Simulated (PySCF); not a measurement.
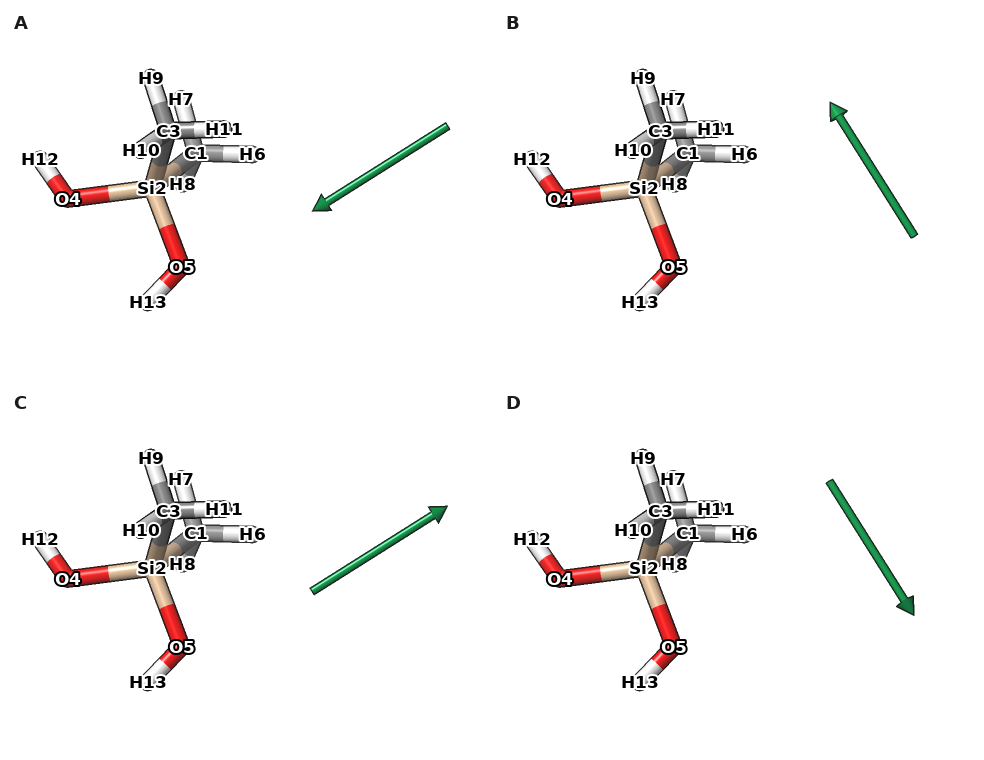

The same molecule four times, each with an arrow. Computed geometry: PBE0-D3(BJ)/def2-TZVP optimisation. No frequency run is at hand to confirm it as a minimum. Method: WP04/pcSseg-2 in chloroform (IEF-PCM) (PySCF 2.14.0).

> Which arrow points along the dipole moment, from the negative to the positive end?

B. The dipole moment is 2.14 D; it points from the side of H13 to the side of H9, H12 (the outermost atoms at the two ends).

Run time: the WP04/pcSseg-2 NMR shielding run behind this (13 atoms in its input) needed 30 s of wall time on one thread of Arm Neoverse V2, with a peak memory of 1.2 GiB. The host was shared with other jobs, which can slow a run.
